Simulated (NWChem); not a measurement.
## Run report: CH3CuO, energy and gradient calculation

The run: energy and gradient calculation of CH3CuO, SMILES C[O][Cu]. Method and program: PBE0/def2-SVP, RKS (NWChem 7.3.0).

The geometry comes from this level: PBE0-D4/def2-TZVP.

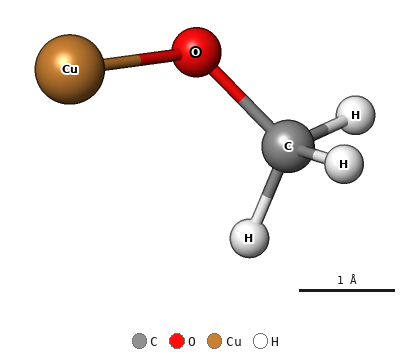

**Figure 1.** The structure as given in the input (ball-and-stick view, seen at a tilt). Sticks mark near contacts. Bond lengths as drawn: Cu–O 1.79 Å, C–H 1.10 Å and C–O 1.39 Å.

Key numbers:

```csv
quantity,value
outcome,converged
total energy,−1754.911055 hartree
basis functions,74
largest force,0.829 eV/Å
HOMO,−5.74 eV
LUMO,−2.18 eV
dipole moment,4.02 D
hardware,"1 thread of AMD EPYC (Zen 4), 16 GiB of memory available, shared host"
wall time,63 s
peak memory,0.14 GiB
```

The input:
```python
from ase import Atoms
from ase.calculators.nwchem import NWChem

mol = Atoms(['C', 'O', 'Cu', 'H', 'H', 'H'], positions=[
    [0.449400, -0.190500, 0.012000],
    [-0.425200, 0.803000, -0.416700],
    [-2.169800, 0.732600, -0.018300],
    [0.212700, -1.190800, -0.383600],
    [1.458600, 0.061500, -0.347500],
    [0.516500, -0.279900, 1.107800],
])

calc = NWChem(
    label='work',
    theory='dft',
    memory='2200 mb',
    basis='def2-SVP',
    basispar='spherical bse',
    dft={'xc': 'pbe0', 'mult': '1', 'grid': 'xfine', 'convergence': 'energy 1e-08', 'iterations': '100', 'mulliken': None},
)
mol.calc = calc

forces = mol.get_forces()
e = mol.get_potential_energy()
print(f"E = {e:.6f} eV")
print("forces (eV/A):")
for s, f in zip(mol.symbols, forces):
    print(f"{s:2s} {f[0]:10.5f} {f[1]:10.5f} {f[2]:10.5f}")
print("dipole (e A):", mol.get_dipole_moment().round(4))
```

File work.nwi:
```
title "work"

permanent_dir work

scratch_dir work

start work

geometry units angstrom nocenter noautosym noautoz
  C  4.4940000000000002e-01 -1.9050000000000000e-01 1.2000000000000000e-02
  O  -4.2520000000000002e-01 8.0300000000000005e-01 -4.1670000000000001e-01
  Cu -2.1698000000000000e+00 7.3260000000000003e-01 -1.8300000000000000e-02
  H  2.1270000000000000e-01 -1.1908000000000001e+00 -3.8360000000000000e-01
  H  1.4585999999999999e+00 6.1499999999999999e-02 -3.4749999999999998e-01
  H  5.1649999999999996e-01 -2.7989999999999998e-01 1.1077999999999999e+00
end

memory 2200 mb

basis spherical bse noprint
   * library def2-SVP
end

dft
  xc pbe0
  mult 1
  grid xfine
  convergence energy 1e-08
  iterations 100
  mulliken
end

task dft gradient
```

Launched with:
```bash
export ASE_NWCHEM_COMMAND="nwchem PREFIX.nwi > PREFIX.nwo"
python run.py
```

Log:
```
E = -47753.562158 eV
forces (eV/A):
C    -0.53566    0.58338   -0.24549
O     0.03970   -0.17525    0.09909
Cu    0.10326    0.01008   -0.02720
H    -0.00041   -0.33661   -0.08305
H     0.31059    0.00535   -0.06649
H     0.08253   -0.08695    0.32308
dipole (e A): [-0.797  -0.1134  0.2316]
```

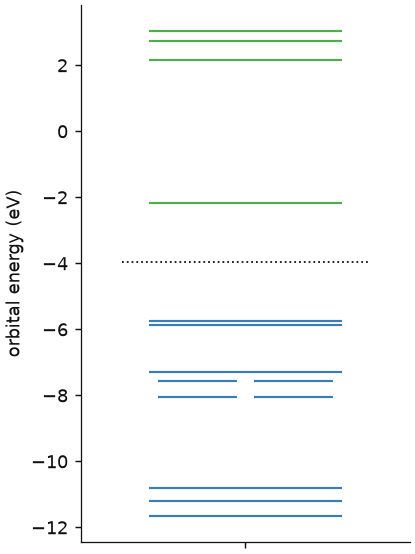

**Figure 2.** Orbital energies near the frontier; the dotted line parts filled from empty levels, and levels within 0.02 eV of each other stand side by side. Highest filled −5.74 eV, lowest empty −2.18 eV, 3.56 eV apart.

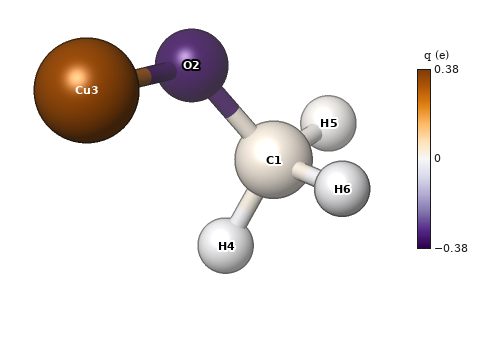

**Figure 3.** Löwdin charges, as the colour of each atom (ball-and-stick view, seen at a tilt; atoms are numbered from 1 in the order of the input). By element: C +0.03, O −0.36, Cu +0.34 and H −0.01 to +0.01 e.
